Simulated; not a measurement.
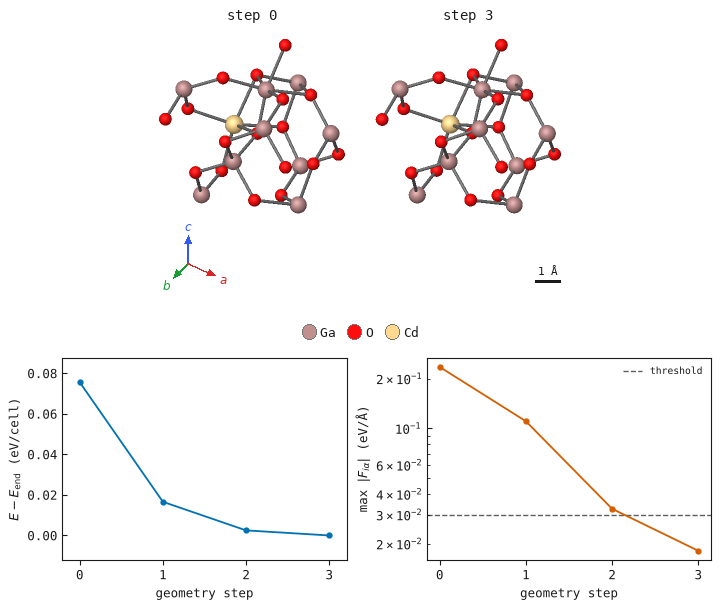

First and last geometry of a relaxation of a defect cell of composition Ga47O72Cd (cell charge −1), with the history of the run. A ball-and-stick model of the atoms within 4.2 Å of the atom that moves most (axes of the cell of the calculation), seen from a free direction.

The calculation used DFT, HSE06, PAW, plane waves. (plane-wave cutoff 420 eV; k-point mesh 1 × 1 × 1; mesh shifted by (0.25, 0.25, 0.25); no spin polarisation; atoms relaxed in a fixed cell; force threshold 0.03 eV/Å; at most 80 steps)

What do the curves and the structures tell?

It converged. The energy falls by 75.6 meV per cell of the calculation in 3 geometry steps. Largest force component: 0.24 eV/Å at the start, 0.018 eV/Å at the end. The largest moves, 0.050 Å, are those of O atoms. Largest moves by element: O 0.050 Å, Ga 0.015 Å, Cd 0.011 Å. The lattice vectors keep their values. Near-neighbour distances that change, for instance: Cd–O 2.310 → 2.319 Å, Ga–O 1.902 → 1.893 Å, Ga–O 2.089 → 2.099 Å, Ga–O 1.808 → 1.800 Å.

```tsv
step	E − E(0), meV/atom	largest force component, eV/Å
0	0.00	0.2351
1	-0.49	0.1102
2	-0.61	0.0325
3	-0.63	0.0181
```

Limits of the set-up: the cell is charged, on a uniform background, and energies carry no finite-size correction.

Time and hardware: the HSE06 relaxation behind this (120 atoms in its input) took 82 s on one NVIDIA GB200 GPU, with 8 threads of Arm Neoverse V2. The command was `dft run in.yaml --threads 8 --pin off --max-ram 118750MiB --runs-dir r --events-out ev --progress --plain --backend cuda --devices 0, --max-vram 170GiB`. The host was shared, so the time is rough. The program was a development build.
